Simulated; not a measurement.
**Single-point calculation of Sn₂S**

System: Sn₂S (I4/mcm, 6 atoms in the cell).
Method: DFT, PBE, plane waves, PAW, no spin polarisation.

The structure was made by swapping elements on the sites of another compound; it need not be a known phase. Some settings of this run were made unusual or wrong on purpose.

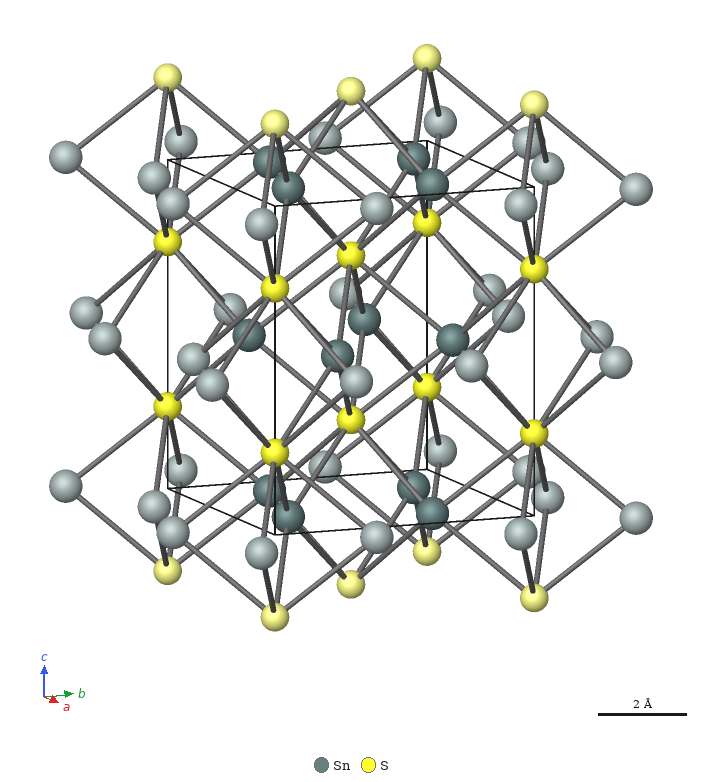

**Figure 1.** The structure (ball-and-stick view of the cell 2 times as large as that of the calculation, set on its symmetry axes, seen slightly off an axis; neighbours outside the cell are drawn fainter).

The input:
```yaml
crystal:
  lattice:
    - [-3.2216252643, 3.2216252643, 3.8361888392]
    - [3.2216252643, -3.2216252643, 3.8361888392]
    - [3.2216252643, 3.2216252643, -3.8361888392]
  atoms:
    - { symbol: Sn, position: [0.1827743359, 0.6827743359, 0.8655486717] }
    - { symbol: Sn, position: [0.6827743359, 0.8172256641, 0.5] }
    - { symbol: Sn, position: [0.8172256641, 0.3172256641, 0.1344513283] }
    - { symbol: Sn, position: [0.3172256641, 0.1827743359, 0.5] }
    - { symbol: S, position: [0.75, 0.75, 0.0] }
    - { symbol: S, position: [0.25, 0.25, 0.0] }
basis:
  ecutwfc: 420
kpoints:
  mp_grid: { grid: [8, 8, 8] }
hamiltonian:
  xc: pbe
scf:
  occupations: { method: gaussian, width: 5.0 }
  max_iter: 100
output:
  forces: true
  eigenvalues: true
  stress: true
```

Run on 1 thread of Intel Xeon (Sapphire Rapids), 192 GiB of memory available, shared host.

Run as:
```bash
dft run input.yaml --threads 1 --pin off --max-ram 2560MiB --backend cpu --events-out ev --progress --plain --runs-dir out
```

What the program printed:
```
band count auto-derived: 91 (N_el = 68.0; filled up to band 34; 41 by the electrons, moments and atoms)
Engine: dft, x86_64-unknown-linux-gnu
Pseudopotentials: kind: paw
Pseudopotential: Sn, paw, valence charge 14, recommended cutoff 420 eV (normal), Sn.paw
Pseudopotential: S, paw, valence charge 6, recommended cutoff 420 eV (normal), S.paw
Functional definition: PBE
  parameter kappa = 0.804
  parameter beta = 0.06672455060314922
  exchange = pbe_x(kappa = kappa, mu = beta*pi^2/3)
  correlation = pbe_c(beta = beta)
Crystal: 6 atoms, lattice volume = 159.261 Å³
Basis set: ecut = 420 eV, 3101 PW (Γ), exchange–correlation on 80×80×80 points (8 copies of the dense FFT grid, shifted against one another)
Bands: 91, of which v1, the nominal top of the filled ones, is band 34 counted from 1 (33 counted from 0)
Symmetry: 16 space group operations
Space group: I4/mcm (ITA 140), of the structure as read, at distance tolerance 5.4e-5 Å
k-points: 59 of 512
Non-local potential: Sn, projectors of the file, l = 0: 2, l = 1: 2, l = 2: 2, l = 3: 2
Non-local potential: S, projectors of the file, l = 0: 2, l = 1: 2, l = 2: 2
PAW form: soft (Blöchl's): semilocal exchange-correlation on the pseudo side does not see the compensation charge
PAW one-centre angular grid: Sn, 590 points (default); XC on 64 Gauss nodes
PAW one-centre angular grid: S, 110 points (default); XC on 64 Gauss nodes
Initial density: superposition of atomic densities (neutral atoms: chi_scale 0, normalization atom), corrected by the library's trained network
Initial wavefunctions: pseudopotential atomic-orbital guess
Functional: x = pbe(κ = 0.804, μ = 0.2195149727645171), c = pbe(β = 0.06672455060314922)
SCF iter   1: F=—  HF=-25921.134308 eV  |F-HF|=—  |Δ(HF+E_count)|=         —  Δρ=1.77e-2  dr2=1.34e0  ethr=1.77e-3  ⟨swp⟩=9.9  Hψ=36240  notcnv=0
preconditioner: auto → Kerker (q_TF=auto, 2.368 Å⁻¹)  [metal: Δε(μ)=0.016 eV  Ē_g=28.142 eV  σ=5.000 eV  W_gap=0.00  n_scr=42 (ndim 8)  ℏωp=24.3 eV  f_vac=0.000  D(μ)=3.23/eV (n_scr^D=14)]
SCF iter   2: F=—  HF=-25920.887811 eV  |F-HF|=—  |Δ(HF+E_count)|=   2.46e-1  Δρ=8.59e-3  dr2=3.01e-1  ethr=1.77e-3  ⟨swp⟩=1.0  Hψ=6195  notcnv=0
SCF iter   3: F=—  HF=-25920.824508 eV  |F-HF|=—  |Δ(HF+E_count)|=   6.33e-2  Δρ=2.75e-3  dr2=2.12e-2  ethr=4.42e-4  ⟨swp⟩=1.0  Hψ=5369  notcnv=0
SCF iter   4: F=—  HF=-25920.822637 eV  |F-HF|=—  |Δ(HF+E_count)|=   1.87e-3  Δρ=6.96e-4  dr2=1.54e-3  ethr=3.12e-5  ⟨swp⟩=1.4  Hψ=6347  notcnv=0
SCF iter   5: F=—  HF=-25920.822796 eV  |F-HF|=—  |Δ(HF+E_count)|=   1.59e-4  Δρ=2.67e-4  dr2=2.43e-4  ethr=2.27e-6  ⟨swp⟩=2.3  Hψ=8101  notcnv=0
SCF iter   6: F=—  HF=-25920.822823 eV  |F-HF|=—  |Δ(HF+E_count)|=   2.69e-5  Δρ=8.93e-5  dr2=2.33e-5  ethr=3.58e-7  ⟨swp⟩=3.0  Hψ=8783  notcnv=0
SCF iter   7: F=—  HF=-25920.822765 eV  |F-HF|=—  |Δ(HF+E_count)|=   5.73e-5  Δρ=1.52e-5  dr2=3.24e-7  ethr=3.42e-8  ⟨swp⟩=2.0  Hψ=6416  notcnv=0
SCF iter   8: F=-25920.822766 eV  HF=-25920.822766 eV  |F-HF|=1.04e-8  |Δ(HF+E_count)|=   3.89e-7  Δρ=3.91e-6  dr2=2.90e-8  ethr=1.47e-10  ⟨swp⟩=9.8  Hψ=24953  notcnv=0
SCF 1 converged in 8 iterations: F = -25920.822766 eV  dr2 = 2.90e-8
  greatest PAW one-centre occupation: 0.992 electrons in one spin orbital (limit 2), on the Sn atom at site 2 (counted from 0), in its partial waves of l = 2
```

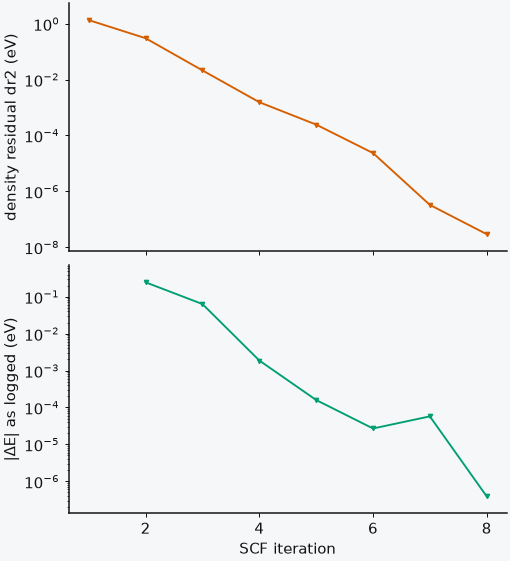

**Figure 2.** Convergence of the self-consistent field: density residual dr2 and size of the energy change against the SCF iteration. The residual falls at every step.

```
SCF converged after 8 iterations
Free energy (F): -25920.822766 eV
Harris-Foulkes:  -25920.822766 eV  (|F-HF|=1.04e-8)
Internal energy: -25881.196427 eV  (E = F + TS)
E sigma→0 (E₀):  -25901.009597 eV
Entropy (-TS):   -39.626338 eV (-6604.390 meV/atom)
Fermi energy:    8.499222 eV
--- Per-component energies (eV) ---
  E_band       = -390.880487
  E_kinetic    = 968.678991
  E_local      = -4048.071582  (includes V_loc(G=0)·N_el)
  E_nonlocal   = -70.999046
  E_hartree    = 2370.304445
  E_xc         = -1719.580021
  E_vxc        = -552.267060  (∫ρ·V_xc dr)
  E_paw        = -17744.478576  (= ΣΔE_a)
  E_vpaw       = -1428.832810  (= ΣTr[D̂ρ^β])
  E_aug_tail   = 0.000002  (compensation charges beyond the density's cutoff)
  E_ewald      = -5637.050640
  E_smearing   = -39.626338  (= −TS)
  E_closure    = 0.000000  (closes the sum)
  Σ components = -25920.822766   (vs F -25920.822766, Δ=0.00e0)
--- Forces (eV/Å), atoms counted from 1 ---
  atom   1  Sn    -0.18183642    -0.18183642     0.00000000
  atom   2  Sn     0.18183642    -0.18183642     0.00000000
  atom   3  Sn     0.18183642     0.18183642     0.00000000
  atom   4  Sn    -0.18183642     0.18183642     0.00000000
  atom   5  S     -0.00000000     0.00000000     0.00000000
  atom   6  S      0.00000000    -0.00000000     0.00000000
  max |Σ_I F_I| component: 2.86e-17 eV/Å
--- Stress (GPa, compression-positive) ---
       13.540792       0.000000      -0.000000
        0.000000      13.540792      -0.000000
        0.000000      -0.000000      10.384380
  P = ⅓ Tr σ = 12.4887 GPa (124.887 kbar)
--- Band table (eV; the first three rows and the last of 59) ---
  k-point 0: bands = ["-12.6257", "-12.6229", "-12.6201", "-12.6201", "-12.6143", "-12.6041", "-12.5830", "-12.5761", "-12.5704", "-12.5704", "-12.5351", "-12.5351", "-12.5334", "-12.5219", "-12.5209", "-12.5138", "-12.5138", "-12.4822", "-12.4822", "-12.4734", "-5.2558", "-4.2313", "1.1524", "2.8009", "2.8839", "2.8839", "3.5829", "4.1237", "4.1237", "4.3688", "4.3688", "5.3407", "6.2108", "9.1777", "10.2517", "10.2517", "10.4544", "12.2379", "12.4446", "12.4446", "12.7396", "13.2485", "13.3559", "15.4952", "15.4952", "16.1426", "16.8732", "16.8732", "18.0807", "18.0876", "18.4041", "18.4689", "18.9010", "19.2417", "19.2417", "19.3888", "19.3888", "20.3932", "21.2265", "21.3362", "21.7187", "22.5046", "22.8868", "22.8868", "22.9572", "23.0775", "23.5549", "23.5549", "23.6275", "23.6275", "24.0843", "25.0633", "25.6633", "25.8280", "26.0977", "26.0977", "26.1257", "26.1257", "27.1163", "27.8663", "27.8663", "27.8799", "28.3800", "30.1433", "31.0774", "31.1141", "31.1141", "31.3986", "32.0031", "32.1261", "32.1261"]
  k-point 1: bands = ["-12.6420", "-12.6277", "-12.6128", "-12.6112", "-12.6107", "-12.5928", "-12.5822", "-12.5784", "-12.5689", "-12.5651", "-12.5391", "-12.5382", "-12.5361", "-12.5230", "-12.5159", "-12.5145", "-12.5140", "-12.4874", "-12.4859", "-12.4716", "-5.2179", "-4.2542", "1.0307", "2.0966", "2.5679", "3.2700", "3.7133", "4.0665", "4.2946", "4.4911", "5.0385", "5.3939", "6.6825", "9.2972", "9.3665", "10.0774", "11.4039", "11.8860", "12.0169", "12.4658", "12.4867", "13.1832", "13.2285", "15.0162", "15.5047", "15.5143", "16.8978", "17.4950", "17.9549", "18.0722", "18.2070", "18.3664", "18.9639", "19.1121", "19.4672", "19.6371", "19.7663", "20.5199", "21.2819", "21.6009", "21.6021", "22.1871", "22.2469", "22.3388", "22.5600", "23.2005", "23.7400", "23.7479", "24.4863", "24.4981", "24.9609", "25.4015", "25.9633", "25.9742", "26.0359", "26.3958", "26.4085", "26.5110", "26.7084", "27.9414", "28.0101", "28.8250", "29.2046", "29.6377", "29.9887", "29.9920", "30.4717", "30.6461", "30.8718", "31.1510", "31.8726"]
  k-point 2: bands = ["-12.6534", "-12.6311", "-12.6083", "-12.6026", "-12.5955", "-12.5861", "-12.5782", "-12.5780", "-12.5652", "-12.5574", "-12.5459", "-12.5435", "-12.5410", "-12.5303", "-12.5174", "-12.5168", "-12.5012", "-12.4969", "-12.4963", "-12.4694", "-5.1213", "-4.3081", "0.6852", "1.5496", "2.0888", "3.0347", "3.9389", "4.3183", "4.7665", "5.1245", "5.5288", "6.1710", "7.5715", "8.6068", "9.6612", "9.8455", "10.7012", "11.5731", "11.6399", "12.3414", "12.4854", "12.6430", "13.0046", "14.0340", "14.9364", "15.1404", "16.8555", "17.0633", "18.2137", "18.2424", "18.4427", "18.4844", "18.8351", "19.6101", "19.9564", "19.9811", "20.2496", "20.7354", "20.7852", "21.3567", "21.6545", "21.6640", "22.1799", "22.2817", "22.9476", "23.0568", "23.9086", "24.5974", "25.3506", "25.5735", "25.5760", "25.8736", "26.8156", "26.8200", "27.1179", "27.1653", "27.1922", "27.2274", "27.5409", "27.8264", "28.0495", "28.1376", "28.6546", "28.9268", "29.0400", "29.2293", "29.2820", "29.5481", "30.0678", "31.0364", "31.5190"]
  k-point 58: bands = ["-12.6255", "-12.6221", "-12.6221", "-12.6131", "-12.5911", "-12.5843", "-12.5836", "-12.5799", "-12.5799", "-12.5726", "-12.5375", "-12.5375", "-12.5320", "-12.5300", "-12.5113", "-12.5113", "-12.5062", "-12.4945", "-12.4945", "-12.4758", "-4.7474", "-4.5468", "-0.4258", "1.1344", "1.1344", "3.0889", "5.5713", "5.5713", "6.0975", "6.3835", "6.9964", "7.2580", "7.5079", "7.5079", "8.3145", "8.6234", "8.6234", "9.6544", "11.5666", "11.5666", "12.7662", "14.1002", "14.6789", "14.6789", "15.8296", "15.8809", "16.6318", "16.7379", "16.7379", "17.1576", "17.5228", "17.5228", "17.6491", "18.1663", "18.8359", "18.8359", "19.1493", "19.7079", "20.1747", "20.7476", "22.9787", "22.9787", "23.8636", "24.4197", "24.4197", "24.5555", "24.8511", "25.1031", "25.1031", "25.8746", "25.8746", "25.9480", "26.4523", "27.3304", "27.3547", "27.7861", "27.9118", "28.4890", "29.0326", "29.0326", "29.1572", "29.1572", "29.5665", "30.1507", "30.1785", "30.3456", "30.3456", "30.4664", "30.6425", "30.6766", "30.9658"]
```

What the run reported:

- outcome: converged
- space group (tolerance 0.01 Å): I4/mcm (140)
- electrons treated: 68
- free energy: −25920.8228 eV
- Fermi energy: 8.499 eV
- gap on the k-point mesh: none (metallic)
- pressure: 12.49 GPa
- largest force (length of the vector): 0.257 eV/Å
- wall time: 59 s
- peak memory: 0.87 GiB

Diagnosis:

The input was spoiled on purpose: a smearing of electronvolts (`scf.occupations`). So wide a smearing fills empty bands and washes out gaps and moments. The program still converged, but the numbers can't be taken as results for the intended system.
